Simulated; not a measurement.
**SrBe3 (built on the sites of a database entry of Ca3Pb): phonons up a ladder of methods**

Wanted: the same phonon run on SrBe3 (built on the sites of a database entry of Ca3Pb) at several levels of theory.

Program: an electronic-structure code. Level of theory: DFT PBEsol, scalar-relativistic, plane waves, PAW, in the first sound run; inputs show where later runs differ. Results are calculated unless marked as measured.

The structure was built from a prototype and need not be the compound's stable phase.

## Step 1: Starting point

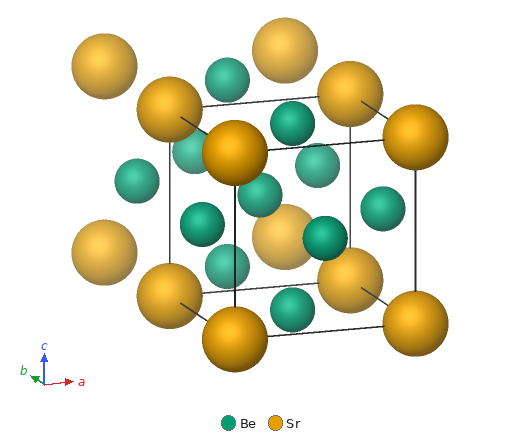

The starting structure, seen slightly off an axis (beryllium teal, strontium orange). 1×2×1 cells are drawn. Some periodic images of atoms are drawn too.

## Step 2: Bringing the structure to rest

Harmonic phonons are second derivatives at a point where the forces vanish, and they are wanted at zero stress, so atoms and cell are relaxed first.

Input file input.yaml:

```yaml
crystal:
  lattice:
    - [4.23572, 0.0, 0.0]
    - [0.0, 4.23572, 0.0]
    - [0.0, 0.0, 4.23572]
  atoms:
    - { symbol: Be, position: [0.0, 0.5, 0.5] }
    - { symbol: Be, position: [0.5, 0.5, 0.0] }
    - { symbol: Be, position: [0.5, 0.0, 0.5] }
    - { symbol: Sr, position: [0.0, 0.0, 0.0] }
kpoints:
  mp_grid: { grid: [10, 10, 10] }
hamiltonian:
  xc: pbesol
scf:
  occupations: { method: gaussian, width: 0.1 }
output:
  forces: true
  stress: true
  eigenvalues: true
  write_density: true
  write_potential: true
  elf: true
  volumetric_format: npy
relax:
  adjacent_minimum: "off"
  f_tol: 0.005
  max_steps: 80
  cell: { stress_tol: 0.05 }
```

Command:

```
$ dft run input.yaml --threads 8 --pin off --max-ram 14336MiB --backend cpu --events-out ev --progress --plain --runs-dir out
```

Numbers of over 12 decimals in the logs are rounded to 6 here.

Log:

```text
Engine: dft, aarch64-unknown-linux-gnu
Pseudopotentials: kind: paw
Pseudopotential: Be, paw, valence charge 2, recommended cutoff 420 eV (normal), Be.paw
Pseudopotential: Sr, paw, valence charge 10, recommended cutoff 420 eV (normal), Sr.paw
Functional definition: PBEsol
  exchange = pbesol_x
  correlation = pbesol_c
Crystal: 4 atoms, lattice volume = 75.994 Å³
Basis set: ecut = 420 eV, 1503 PW (Γ), exchange–correlation on 60×60×60 points (8 copies of the dense FFT grid, shifted against one another)
Bands: 12, of which v1, the nominal top of the filled ones, is band 8 counted from 1 (7 counted from 0)
Symmetry: 48 space group operations
Space group: Pm-3m (ITA 221), of the structure as read, at distance tolerance 4.2e-5 Å
k-points: 56 of 1000
Non-local potential: Be, projectors of the file, l = 0: 2, l = 1: 2, l = 2: 1
Non-local potential: Sr, projectors of the file, l = 0: 3, l = 1: 2, l = 2: 2
PAW form: soft (Blöchl's): semilocal exchange-correlation on the pseudo side does not see the compensation charge
PAW frozen core: Be, regenerated for the run's functional, and the local potential with it (the file was generated under x = pbe(κ = 0.804, μ = 0.219515), c = pbe(β = 0.066725))
PAW frozen core: Sr, regenerated for the run's functional, and the local potential with it (the file was generated under x = pbe(κ = 0.804, μ = 0.219515), c = pbe(β = 0.066725))
PAW one-centre angular grid: Be, 110 points (default); XC on 64 Gauss nodes
PAW one-centre angular grid: Sr, 110 points (default); XC on 64 Gauss nodes
Initial density: superposition of atomic densities (neutral atoms: chi_scale 0, normalization atom), corrected by the library's trained network
Initial wavefunctions: pseudopotential atomic-orbital guess
Functional: x = pbesol(κ = 0.804, μ = 0.123457), c = pbesol(β = 0.046)
SCF iter   1: F=—  HF=-3758.927492 eV  |F-HF|=—  |Δ(HF+E_count)|=         —  Δρ=2.39e-3  dr2=4.56e-3  ethr=1.77e-3  ⟨swp⟩=6.4  Hψ=5084  notcnv=0
preconditioner: auto → Kerker (q_TF=auto, 2.104 Å⁻¹)  [metal: Δε(μ)=0.021 eV  Ē_g=4.264 eV  σ=0.100 eV  W_gap=0.12  n_scr=18 (ndim 8)  ℏωp=12.0 eV  f_vac=0.000  D(μ)=3.11/eV (n_scr^D=26)]
SCF iter   2: F=—  HF=-3758.926156 eV  |F-HF|=—  |Δ(HF+E_count)|=   1.34e-3  Δρ=1.21e-3  dr2=1.43e-3  ethr=2.85e-5  ⟨swp⟩=2.4  Hψ=1455  notcnv=0
SCF iter   3: F=—  HF=-3758.925851 eV  |F-HF|=—  |Δ(HF+E_count)|=   3.05e-4  Δρ=2.64e-4  dr2=1.15e-4  ethr=8.91e-6  ⟨swp⟩=2.1  Hψ=1070  notcnv=0
SCF iter   4: F=—  HF=-3758.925816 eV  |F-HF|=—  |Δ(HF+E_count)|=   3.46e-5  Δρ=6.85e-5  dr2=3.41e-6  ethr=7.21e-7  ⟨swp⟩=2.4  Hψ=879  notcnv=0
SCF iter   5: F=—  HF=-3758.925670 eV  |F-HF|=—  |Δ(HF+E_count)|=   1.46e-4  Δρ=1.29e-5  dr2=1.05e-7  ethr=2.13e-8  ⟨swp⟩=2.9  Hψ=1181  notcnv=0
SCF iter   6: F=-3758.925670 eV  HF=-3758.925670 eV  |F-HF|=6.87e-10  |Δ(HF+E_count)|=   2.02e-8  Δρ=2.62e-6  dr2=4.21e-9  ethr=6.25e-10  ⟨swp⟩=9.8  Hψ=5017  notcnv=0
SCF 1 converged in 6 iterations: F = -3758.925670 eV  dr2 = 4.21e-9
  greatest PAW one-centre occupation: 0.987 electrons in one spin orbital (limit 2), on the Sr atom at site 3 (counted from 0), in its partial waves of l = 0
relax step   1: F+E_penalty+E_count = -3758.92567028 eV  Δ(F+E_penalty+E_count) = +0.000e0 eV  max|allowed force component| = 9.162e-31 eV/Å  Δτ_max = 0.0000 Å  P = -1.472 GPa  Ω = 75.994 Å³  (6 SCF iters, dr2 threshold 1.00e-7 eV, accepted)
Crystal: 4 atoms, lattice volume = 71.398 Å³
Basis set: ecut = 420 eV, 1365 PW (Γ), exchange–correlation on 60×60×60 points (8 copies of the dense FFT grid, shifted against one another)
Initial density: handed on by an earlier stage of this run
Initial wavefunctions: those handed on with the density
iter 1 solved again at ethr=4.83e-6 eV; its pass at ethr=3.10e-3 eV (dr2=7.73e-4 eV) is discarded
SCF iter   1: F=—  HF=-3758.930183 eV  |F-HF|=—  |Δ(HF+E_count)|=         —  Δρ=9.72e-4  dr2=8.44e-4  ethr=4.83e-6  ⟨swp⟩=2.9  Hψ=6002  notcnv=0
preconditioner: auto → none  [metal: Δε(μ)=0.015 eV  Ē_g=10.349 eV  σ=0.100 eV  W_gap=0.08  n_scr=6 (ndim 8)  ℏωp=16.4 eV  f_vac=0.000  D(μ)=3.51/eV (n_scr^D=26)]
SCF iter   2: F=—  HF=-3758.929929 eV  |F-HF|=—  |Δ(HF+E_count)|=   2.54e-4  Δρ=4.48e-4  dr2=1.08e-4  ethr=4.83e-6  ⟨swp⟩=2.0  Hψ=853  notcnv=0
SCF iter   3: F=—  HF=-3758.929719 eV  |F-HF|=—  |Δ(HF+E_count)|=   2.10e-4  Δρ=9.62e-5  dr2=8.36e-6  ethr=6.72e-7  ⟨swp⟩=2.6  Hψ=1082  notcnv=0
SCF iter   4: F=-3758.929717 eV  HF=-3758.929717 eV  |F-HF|=3.35e-9  |Δ(HF+E_count)|=   1.96e-6  Δρ=2.00e-5  dr2=1.97e-7  ethr=2.50e-9  ⟨swp⟩=9.5  Hψ=5980  notcnv=0
SCF 2 converged in 4 iterations: F = -3758.929717 eV  dr2 = 1.97e-7
relax step   2: F+E_penalty+E_count = -3758.92971741 eV  Δ(F+E_penalty+E_count) = -4.047e-3 eV  max|allowed force component| = 1.808e-30 eV/Å  Δτ_max = 0.0000 Å  P = +1.332 GPa  Ω = 71.398 Å³  energy of the carried Pulay correction = +2.745e-4 eV  (4 SCF iters, dr2 threshold 4.00e-7 eV, accepted)
Crystal: 4 atoms, lattice volume = 73.510 Å³
Basis set: ecut = 420 eV, 1419 PW (Γ), exchange–correlation on 60×60×60 points (8 copies of the dense FFT grid, shifted against one another)
iter 1 solved again at ethr=1.17e-6 eV; its pass at ethr=3.10e-3 eV (dr2=1.87e-4 eV) is discarded
SCF iter   1: F=—  HF=-3758.938105 eV  |F-HF|=—  |Δ(HF+E_count)|=         —  Δρ=4.58e-4  dr2=1.87e-4  ethr=1.17e-6  ⟨swp⟩=2.7  Hψ=5858  notcnv=0
preconditioner: auto → none  [metal: Δε(μ)=0.029 eV  Ē_g=4.325 eV  σ=0.100 eV  W_gap=0.16  n_scr=6 (ndim 8)  ℏωp=12.2 eV  f_vac=0.000  D(μ)=3.28/eV (n_scr^D=26)]
SCF iter   2: F=—  HF=-3758.937879 eV  |F-HF|=—  |Δ(HF+E_count)|=   2.26e-4  Δρ=2.07e-4  dr2=2.48e-5  ethr=1.17e-6  ⟨swp⟩=2.1  Hψ=852  notcnv=0
SCF iter   3: F=—  HF=-3758.937874 eV  |F-HF|=—  |Δ(HF+E_count)|=   5.43e-6  Δρ=3.88e-5  dr2=1.55e-6  ethr=1.55e-7  ⟨swp⟩=2.4  Hψ=1074  notcnv=0
SCF iter   4: F=-3758.937874 eV  HF=-3758.937874 eV  |F-HF|=2.62e-9  |Δ(HF+E_count)|=   3.79e-7  Δρ=9.47e-6  dr2=4.93e-8  ethr=2.50e-9  ⟨swp⟩=11.9  Hψ=5899  notcnv=0
SCF 3 converged in 4 iterations: F = -3758.937874 eV  dr2 = 4.93e-8
relax step   3: F+E_penalty+E_count = -3758.93787356 eV  Δ(F+E_penalty+E_count) = -8.156e-3 eV  max|allowed force component| = 1.520e-31 eV/Å  Δτ_max = 0.0000 Å  P = -0.048 GPa  Ω = 73.510 Å³  energy of the carried Pulay correction = +1.463e-4 eV  (4 SCF iters, dr2 threshold 4.00e-7 eV, accepted)
[...]
relax step   4: F+E_penalty+E_count = -3758.93774570 eV  Δ(F+E_penalty+E_count) = +1.279e-4 eV  max|allowed force component| = 1.356e-31 eV/Å  Δτ_max = 0.0000 Å  P = -0.050 GPa  Ω = 73.510 Å³  stress off target by 5.04e-2 GPa  SCF on the basis re-selected at this cell (its energy is not comparable with the rows above)  (4 SCF iters)
[...]
relax step   5: F+E_penalty+E_count = -3758.93776347 eV  Δ(F+E_penalty+E_count) = -1.776e-5 eV  max|allowed force component| = 1.315e-30 eV/Å  Δτ_max = 0.0000 Å  P = -0.001 GPa  Ω = 73.430 Å³  energy of the carried Pulay correction = +4.900e-6 eV  (3 SCF iters, dr2 threshold 6.36e-9 eV, accepted)
iter 1 solved again at ethr=2.26e-7 eV; its pass at ethr=3.10e-3 eV (dr2=3.62e-5 eV) is discarded
SCF iter   1: F=—  HF=-3758.937930 eV  |F-HF|=—  |Δ(HF+E_count)|=         —  Δρ=2.16e-6  dr2=3.25e-9  ethr=2.26e-7  ⟨swp⟩=3.7  Hψ=7276  notcnv=0
eigensolver tolerance schedule: the retry pair's looser diagonalisation over-reported the residual by 11141.67 of it (diagonalisation noise at 4.37 of the residual, at the tolerance the schedule requests for it); recorded, not acted on — ethr = c·dr2/N_el stays at c = 1.0e-1
SCF iter   2: F=—  HF=-3758.937758 eV  |F-HF|=—  |Δ(HF+E_count)|=   1.72e-4  Δρ=1.07e-6  dr2=6.24e-10  ethr=2.03e-11  ⟨swp⟩=3.8  Hψ=1687  notcnv=0
SCF iter   3: F=—  HF=-3758.937758 eV  |F-HF|=—  |Δ(HF+E_count)|=  2.55e-11  Δρ=4.52e-7  dr2=9.48e-11  ethr=3.90e-12  ⟨swp⟩=2.0  Hψ=1065  notcnv=0
SCF iter   4: F=-3758.937758 eV  HF=-3758.937758 eV  |F-HF|=3.18e-12  |Δ(HF+E_count)|=  2.14e-11  Δρ=4.09e-8  dr2=1.88e-12  ethr=1.00e-12  ⟨swp⟩=7.9  Hψ=3962  notcnv=0
SCF 6 converged in 4 iterations: F = -3758.937758 eV  dr2 = 1.88e-12
relax step   6: F+E_penalty+E_count = -3758.93775759 eV  Δ(F+E_penalty+E_count) = +5.877e-6 eV  max|allowed force component| = 1.003e-30 eV/Å  Δτ_max = 0.0000 Å  P = -0.002 GPa  Ω = 73.430 Å³  stress off target by 1.51e-3 GPa  SCF on the basis re-selected at this cell (its energy is not comparable with the rows above)  (4 SCF iters)
basis re-selected at this cell: Δ(F+E_penalty+E_count) = +5.877e-6 eV, ΔP = -0.000 GPa vs the last step (what re-selecting the basis moved, of the pressure what is left beyond the Pulay correction that the steps carried, after the strain that the cell walked since its last selection, with what the two solves' SCF thresholds leave and, on support functions, any second-order correction that the steps lacked; it is no m [...]
SCF converged after 4 iterations
Free energy (F): -3758.937758 eV
Harris-Foulkes:  -3758.937758 eV  (|F-HF|=3.18e-12)
Internal energy: -3758.921311 eV  (E = F + TS)
E sigma→0 (E₀):  -3758.929534 eV
Entropy (-TS):   -0.016447 eV (-4.112 meV/atom)
Fermi energy:    5.558154 eV
--- Per-component energies (eV) ---
  E_band       = -93.494856
  E_kinetic    = 294.176110
  E_local      = -737.728975  (includes V_loc(G=0)·N_el)
  E_nonlocal   = 219.111870
  E_hartree    = 196.277501
  E_xc         = -224.369803
  E_vxc        = -216.121371  (∫ρ·V_xc dr)
  E_paw        = -2815.958026  (= ΣΔE_a)
  E_vpaw       = -45.487478  (= ΣTr[D̂ρ^β])
  E_aug_tail   = -0.000002  (compensation charges beyond the density's cutoff)
  E_ewald      = -690.592926
  E_core_change = 0.162941  (= ΣΔE_core)
  E_smearing   = -0.016447  (= −TS)
  E_closure    = 0.000000  (closes the sum)
  Σ components = -3758.937758   (vs F -3758.937758, Δ=0.00e0)
--- Forces (eV/Å), atoms counted from 1 ---
  atom   1  Be     0.00000000     0.00000000     0.00000000
  atom   2  Be     0.00000000     0.00000000     0.00000000
  atom   3  Be    -0.00000000    -0.00000000    -0.00000000
  atom   4  Sr    -0.00000000     0.00000000    -0.00000000
  max |Σ_I F_I| component: 2.30e-30 eV/Å
--- Stress (GPa, compression-positive) ---
       -0.001507       0.000000       0.000000
        0.000000      -0.001507       0.000000
        0.000000       0.000000      -0.001507
  P = ⅓ Tr σ = -0.0015 GPa (-0.015 kbar)
--- Band table (eV; the first three rows and the last of 56) ---
  k-point 0: bands = [... 4 lower, -0.7616, 5.2796, 5.2796, 5.9293, 5.9293, 5.9293, 10.3382, 10.3382]
  k-point 1: bands = [... 4 lower, -0.6657, 4.7240, 5.3202, 5.9116, 5.9116, 6.4147, 9.5899, 9.5899]
  k-point 2: bands = [... 4 lower, -0.3863, 3.8686, 5.4358, 5.8532, 5.8532, 7.1506, 9.0119, 9.0119]
  k-point 55: bands = [... 4 lower, 3.5506, 3.5506, 3.5506, 3.6072, 5.3847, 5.3847, 5.3847, 11.3004]
--- Relaxed structure (4 steps of the walk, 4 accepted, 2 SCFs on fresh bases) ---
  F+E_penalty+E_count = -3758.93775759 eV   max|allowed force component| = 1.003e-30 eV/Å   (the final SCF, on the basis selected at the relaxed cell)
  cell:  # Å, volume = 73.4304 Å³
    - [4.187538, 0, 0]
    - [0, 4.187538, 0]
    - [0, 0, 4.187538]
  atoms:
    - { symbol: Be, position: [0, 0.500000, 0.500000] }
    - { symbol: Be, position: [0.500000, 0.500000, 0] }
    - { symbol: Be, position: [0.500000, 0, 0.500000] }
    - { symbol: Sr, position: [0, 0, 0] }
```

Wall time 2.9 s (8 threads of Arm Neoverse V2, shared host); peak memory 0.42 GiB; 19 s of CPU time.

Relaxation path:

```
step  energy less that of the first step (eV)  largest force component (eV/Å)  pressure (GPa)  volume (Å³)
   1                                   0.0000                          0.0000           -1.47        75.99
   2                                  -0.0040                          0.0000            1.33        71.40
   3                                  -0.0122                          0.0000           -0.05        73.51
  4*                                  -0.0121                          0.0000           -0.05        73.51
   5                                  -0.0121                          0.0000            0.00        73.43
  6*                                  -0.0121                          0.0000            0.00        73.43
```

Relaxation steps marked * repeat the geometry before them on a plane-wave basis chosen anew for their cell, so energy and pressure can jump there.

The run keeps the 48 symmetry operations that it works with, so distortions that break them were not tested.

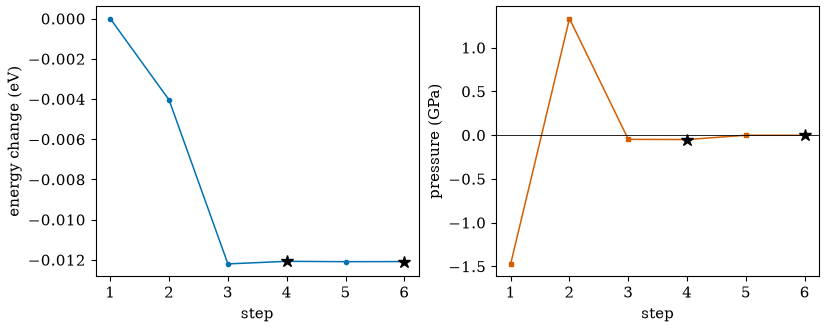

Energy and pressure along the relaxation. Stars mark steps on a basis chosen anew.

```
conventional cell, symmetrised  before  after  change
                         a (Å)   4.236  4.188  -1.1 %
                         b (Å)   4.236  4.188  -1.1 %
                         c (Å)   4.236  4.188  -1.1 %
              volume (Å³/atom)   19.00  18.36  -3.4 %
```

Numbers from this step:

```
pressure          : -0.001507 GPa
volume per atom   : 18.36 Å³
gap on the k-mesh : 0 eV
```

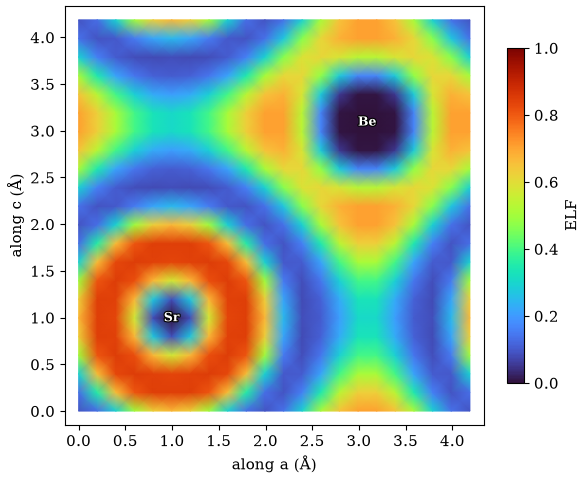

ELF in the ac plane at fractional y = 0.000, with atoms of Be and Sr within 0.2 Å of it. It is the smooth field of the valence electrons, not physical close to the nuclei. The map starts off the cell's origin, so that atoms lie inside it.

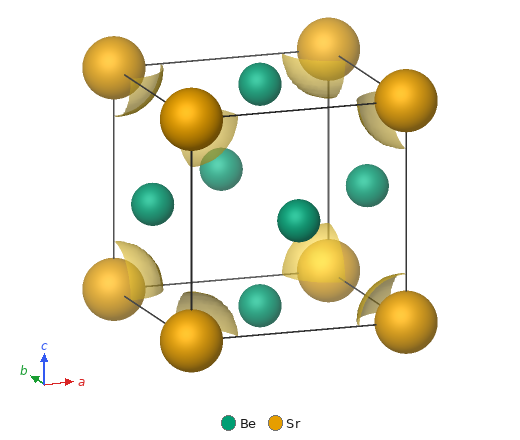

Surface of ELF = 0.78.

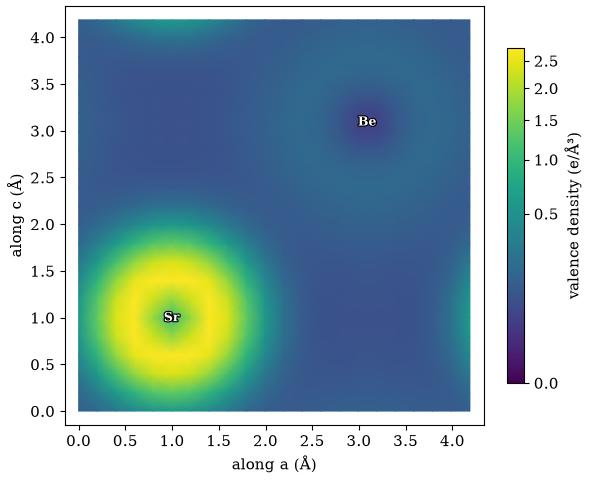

Valence density in the ac plane at fractional y = 0.000, with atoms of Be and Sr within 0.2 Å of it. It is the smooth field of the valence electrons, not physical close to the nuclei. The map starts off the cell's origin, so that atoms lie inside it. The colour scale is stretched toward low values.

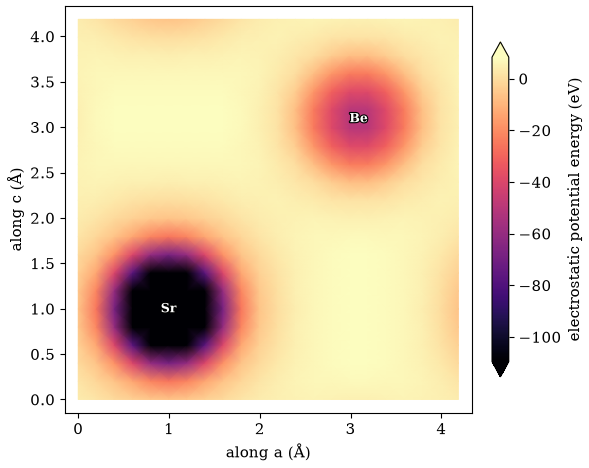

Electrostatic potential energy in the ac plane at fractional y = 0.000, with atoms of Be and Sr within 0.2 Å of it. With pseudopotentials it is smooth inside the atoms' cores, unlike the true potential. The map starts off the cell's origin, so that atoms lie inside it.

In this step the volume went from 19.00 to 18.36 Å³/atom.

## Step 3: Relaxing to small forces for the phonons

Phonons need a cell at rest on their own settings, so the relaxation is repeated with tight tolerances on forces and stress, using the mesh and the filling of the phonon run that follows.

Input file input.yaml:

```yaml
crystal:
  lattice:
    - [4.1875375572, 0.0, 0.0]
    - [0.0, 4.1875375572, 0.0]
    - [0.0, 0.0, 4.1875375572]
  atoms:
    - { symbol: Be, position: [0.0, 0.5, 0.5] }
    - { symbol: Be, position: [0.5, 0.5, 0.0] }
    - { symbol: Be, position: [0.5, 0.0, 0.5] }
    - { symbol: Sr, position: [0.0, 0.0, 0.0] }
kpoints:
  mp_grid: { grid: [10, 10, 10] }
hamiltonian:
  xc: pbesol
scf:
  occupations: { method: methfessel_paxton, width: 0.2 }
output:
  forces: true
  stress: true
  eigenvalues: true
relax:
  adjacent_minimum: "off"
  f_tol: 0.001
  max_steps: 60
  cell: { stress_tol: 0.01 }
```

Log:

```text
[...]
Crystal: 4 atoms, lattice volume = 73.430 Å³
Basis set: ecut = 420 eV, 1365 PW (Γ), exchange–correlation on 60×60×60 points (8 copies of the dense FFT grid, shifted against one another)
Bands: 12, of which v1, the nominal top of the filled ones, is band 8 counted from 1 (7 counted from 0)
Symmetry: 48 space group operations
[...]
k-points: 56 of 1000
[...]
--- Relaxed structure (1 steps of the walk, 1 accepted, 1 SCFs on fresh bases) ---
[...]
cell:  # Å, volume = 73.4304 Å³
    - [4.1875375572, 0.0, 0.0]
    - [0.0, 4.1875375572, 0.0]
    - [0.0, 0.0, 4.1875375572]
  atoms:
    - { symbol: Be, position: [0.0, 0.500000, 0.500000] }
    - { symbol: Be, position: [0.500000, 0.500000, 0.0] }
    - { symbol: Be, position: [0.500000, 0.0, 0.500000] }
    - { symbol: Sr, position: [0.0, 0.0, 0.0] }
[key lines of the parts left out:]
SCF converged after 4 iterations
Free energy (F): -3758.928953 eV
Fermi energy:    5.560049 eV
P = ⅓ Tr σ = -0.0087 GPa (-0.087 kbar)
```

Wall time 1.1 s (8 threads); peak memory 0.41 GiB.

Little changed from the start: no atom moved by 0.005 Å and no cell edge by 0.1 %.

Numbers from this step:

```
pressure : -0.008694 GPa
```

The forces vanish by symmetry and the pressure is -0.009 GPa, within the tolerances set. The cell now holds 18.36 Å³/atom.

[end of part 1 of 4]

[Logs are printed without paths, hosts, clocks, repeated set-up lines and the standing remarks that a program may print on its own settings, such as how far it seeks lower states.]

[Hosts, paths, dates, database ids (printed as entryN), source tags and the programs' standing remarks are cut or masked in the printed files.]
